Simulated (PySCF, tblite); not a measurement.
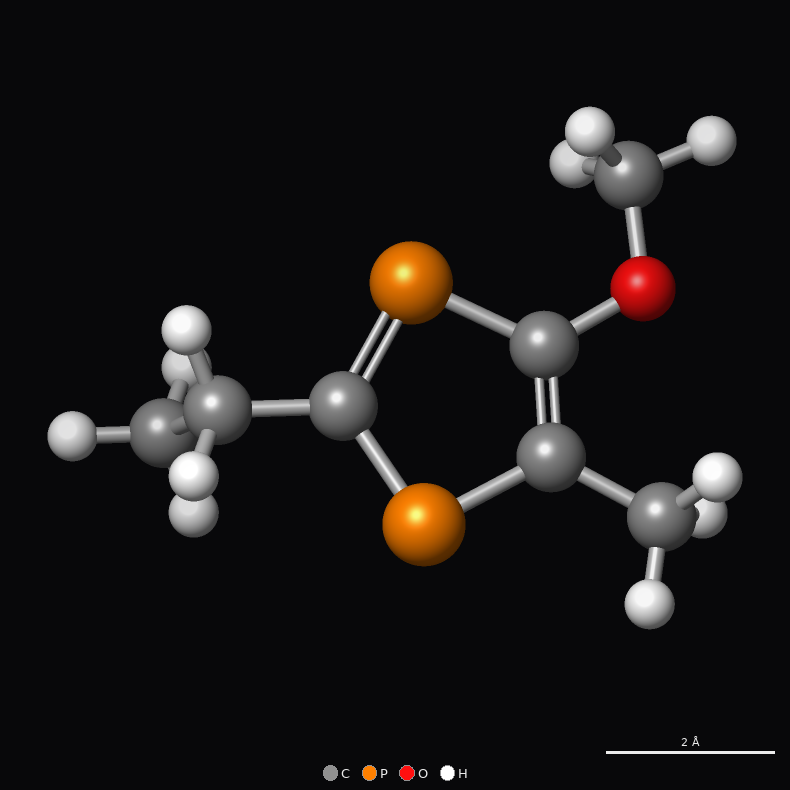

State: charge −1, singlet. The computed structure is the end point of a GFN2-xTB optimisation. A GFN2-xTB frequency run at this geometry shows a minimum.

Describe the molecule.

The species is C7H11OP2(-). Its SMILES string is `CCc1pc(OC)c(C)[p-]1`. Independent rings (smallest set): 1 of 5 members, 1 of them aromatic. Among its groups: ether. The point group is C1. Coordination: 4 C tetrahedral; 3 C trigonal planar; 2 P bent; 1 O bent.

More results for the same structure follow; atom numbers are the same in all pictures, views and colours differ.

Geometry

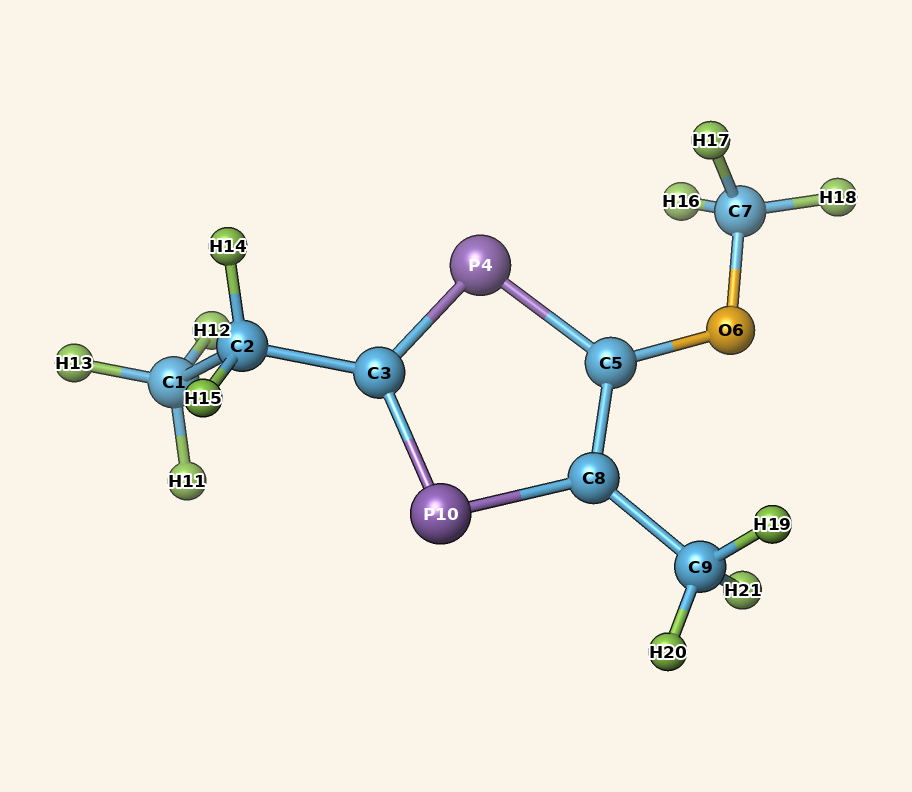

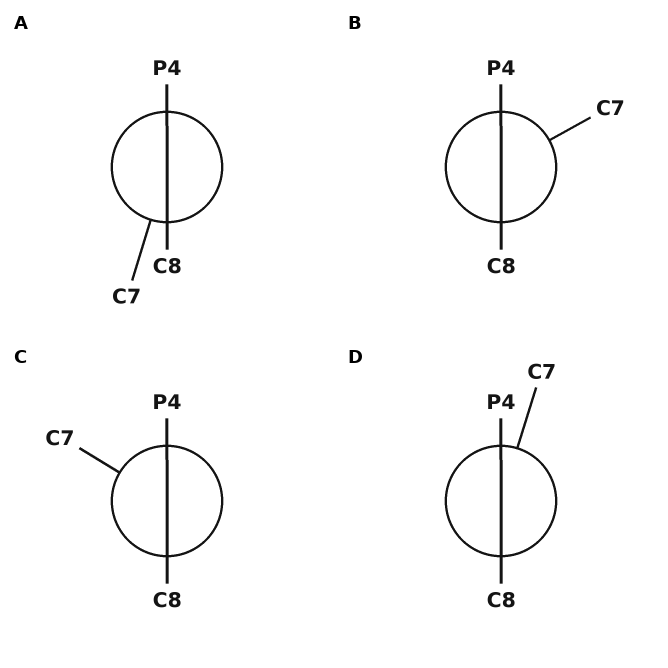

Atoms fade into the background with distance from the viewer. Bonds that would overlap in a projection are set slightly apart. A GFN2-xTB frequency run at this geometry shows a minimum.

Question: Which Newman projection shows the view along C5–O6, with C5 in front?

Answer: D. The torsion angle P4–C5–O6–C7 is 1°, synperiplanar (eclipsed).

NMR shielding

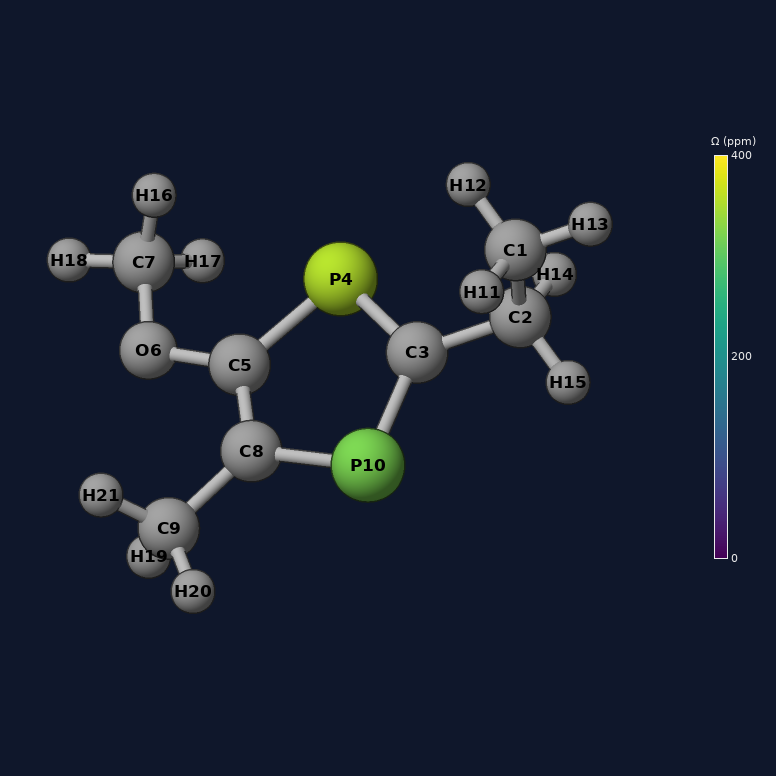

The P atoms are coloured by the span of their shielding tensor. A GFN2-xTB frequency run at this geometry shows a minimum. Method: GIAO PBE0/pcSseg-1 NMR shielding, non-relativistic, gas phase (PySCF 2.14.0). Principal shieldings σ11 ≤ σ22 ≤ σ33, span Ω = σ33 − σ11, skew κ = 3(σiso − σ22)/Ω.

Question: Which P atom has the most anisotropic shielding?

Answer: P4, with a span of 353 ppm.

Give the shielding tensors of the P atoms.

```
atom    σ11    σ22    σ33   σiso      Ω      κ
  P4   16.7  257.0  370.1  214.6  353.5  −0.36
 P10  −21.5  192.3  298.1  156.3  319.6  −0.34
```

Shieldings and span in ppm.

Quadrupole coupling

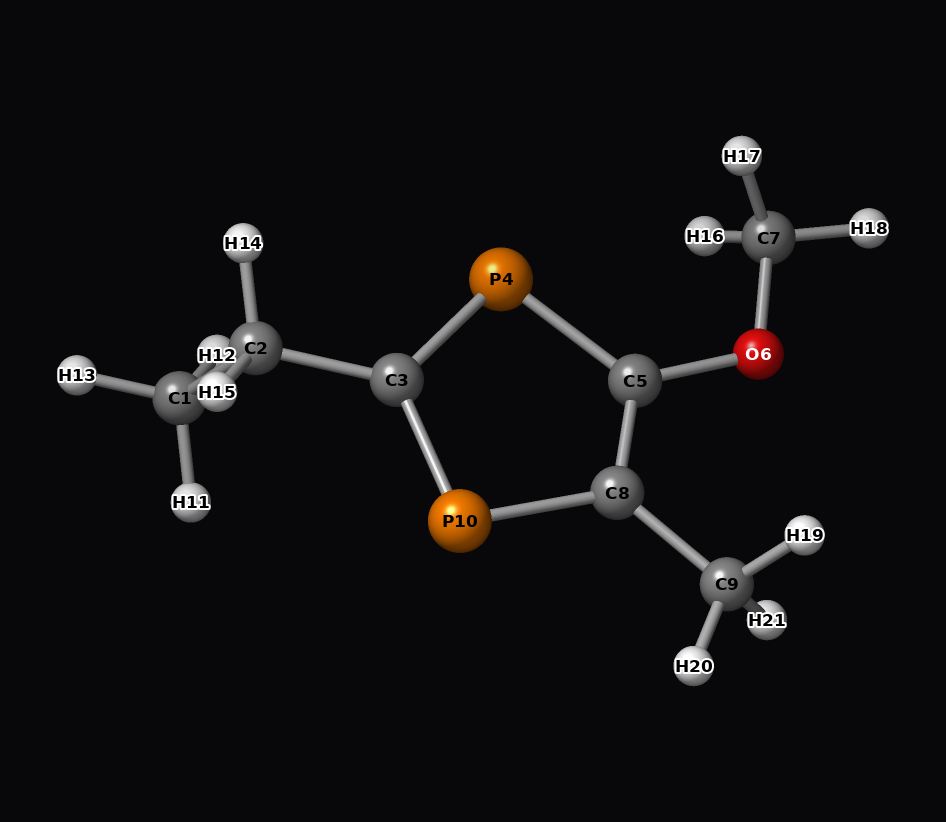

A GFN2-xTB frequency run at this geometry shows a minimum. Electric field gradients from the ground-state density, PBE0/pcSseg-1 (PySCF 2.14.0), non-relativistic apart from any core potentials.

Give the largest field-gradient component, the quadrupole coupling constant and the asymmetry for 17O at O6 (Q = −25.6 mb), 2H at H11 (Q = 2.86 mb), 2H at H12 (Q = 2.86 mb).

```json
{"atom": "O6", "V_zz (a.u.)": "1.903", "e²qQ/h (MHz)": "−11.45", "η": "0.86"}
{"atom": "H11", "V_zz (a.u.)": "0.314", "e²qQ/h (MHz)": "0.211", "η": "0.02"}
{"atom": "H12", "V_zz (a.u.)": "0.314", "e²qQ/h (MHz)": "0.211", "η": "0.02"}
```

Charges

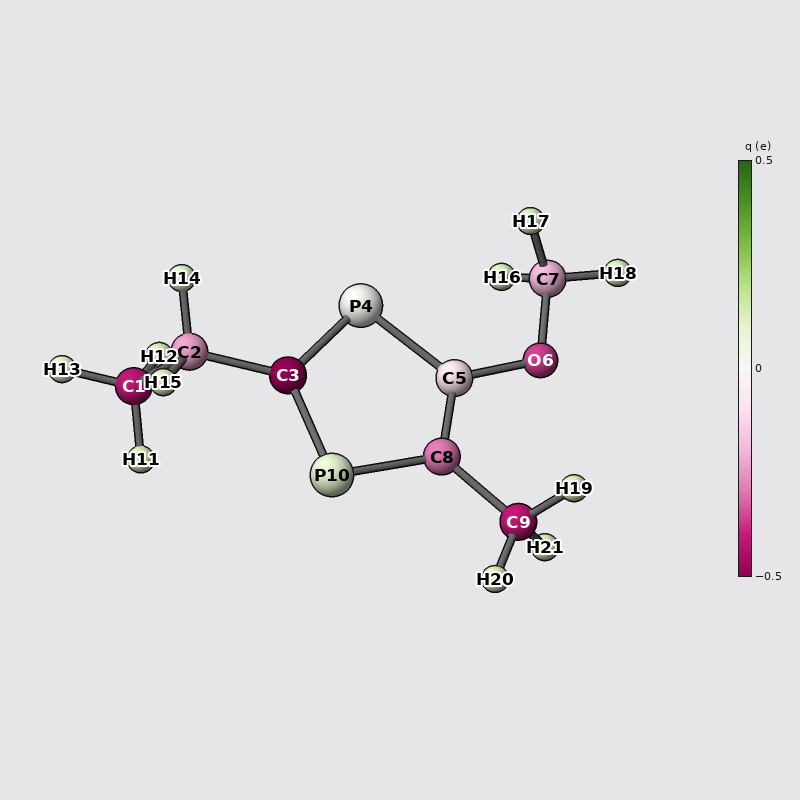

Atoms are coloured by their IAO charges. A GFN2-xTB frequency run at this geometry shows a minimum. Properties computed with PBE0/pcSseg-1, gas phase (PySCF 2.14.0).

List the IAO charges.

| atom | value (e) |
| --- | --- |
| C1 | −0.41 |
| C2 | −0.23 |
| C3 | −0.49 |
| P4 | 0.02 |
| C5 | −0.08 |
| O6 | −0.36 |
| C7 | −0.19 |
| C8 | −0.29 |
| C9 | −0.41 |
| P10 | 0.09 |
| H11 | 0.14 |
| H12 | 0.14 |
| H13 | 0.10 |
| H14 | 0.12 |
| H15 | 0.12 |
| H16 | 0.12 |
| H17 | 0.12 |
| H18 | 0.13 |
| H19 | 0.13 |
| H20 | 0.12 |
| H21 | 0.13 |

The geometry is semi-empirical. Around P such bond lengths and angles can be off by a tenth of an ångström or more and by several degrees, and values that hang on the shape move with them.

Wall-clock with 21 atoms in the input: PBE0/pcSseg-1 NMR shielding in PySCF, 43 s, on one thread of Arm Neoverse V2. Time covers all that its run computed. The hosts were shared, so times are rough.
